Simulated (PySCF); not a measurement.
```yaml
atoms:
  - { symbol: C, position_ang: [2.8017, -0.3650, -0.0541] }
  - { symbol: Si, position_ang: [1.3107, -0.4701, -1.2435] }
  - { symbol: Si, position_ang: [0.3442, 1.6750, -1.5275] }
  - { symbol: Si, position_ang: [-1.3899, 1.1257, -0.0087] }
  - { symbol: C, position_ang: [-1.0746, 1.9125, 1.7015] }
  - { symbol: Si, position_ang: [-0.6446, -1.1612, -0.0079] }
  - { symbol: N, position_ang: [-0.5487, -1.8720, 1.5706] }
  - { symbol: P, position_ang: [-1.8852, -2.6937, -1.1102] }
  - { symbol: H, position_ang: [3.1562, -1.3467, 0.2458] }
  - { symbol: H, position_ang: [3.6385, 0.1605, -0.5032] }
  - { symbol: H, position_ang: [2.5277, 0.1723, 0.8496] }
  - { symbol: H, position_ang: [1.8264, -1.2031, -2.4171] }
  - { symbol: H, position_ang: [1.1823, 2.8348, -1.1906] }
  - { symbol: H, position_ang: [-0.1019, 1.9886, -2.8926] }
  - { symbol: H, position_ang: [-2.7866, 1.4816, -0.3350] }
  - { symbol: H, position_ang: [-0.0483, 1.7389, 2.0129] }
  - { symbol: H, position_ang: [-1.2337, 2.9864, 1.6867] }
  - { symbol: H, position_ang: [-1.7223, 1.4945, 2.4663] }
  - { symbol: H, position_ang: [0.0503, -1.4684, 2.2714] }
  - { symbol: H, position_ang: [-0.6164, -2.8708, 1.6925] }
  - { symbol: H, position_ang: [-3.0810, -2.0461, -0.8856] }
  - { symbol: H, position_ang: [-1.7152, -2.0544, -2.3222] }
```

Geometry: GFN2-xTB.

Computed with PBE0/pcSseg-1, SCF density, gas phase, non-relativistic (PySCF).

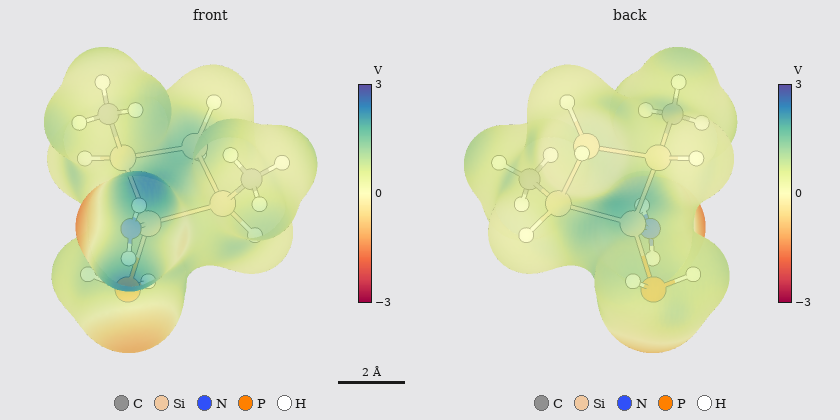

C2H14NPSi4. The electrostatic potential painted on the density surface at 0.004 e/bohr³, seen from the front and from behind; red is negative and blue positive.

Q: Which sites attract a positive test charge, and which a negative one?

A: A positive charge is drawn to the negative regions and a negative charge to the positive ones. The most negative region (about −1.3 V, or −30 kcal/mol for a unit charge) lies over N7, the most positive (about +2.2 V, or +51 kcal/mol for a unit charge) over H19 and H20. N7 is a likely acceptor of a hydrogen bond.

Cost: the PBE0/pcSseg-1 NMR shielding run behind this (22 atoms in its input) took 99 s on one thread of Arm Neoverse V1, with a peak memory of 1.2 GiB. The host was shared with other jobs, which can slow a run.
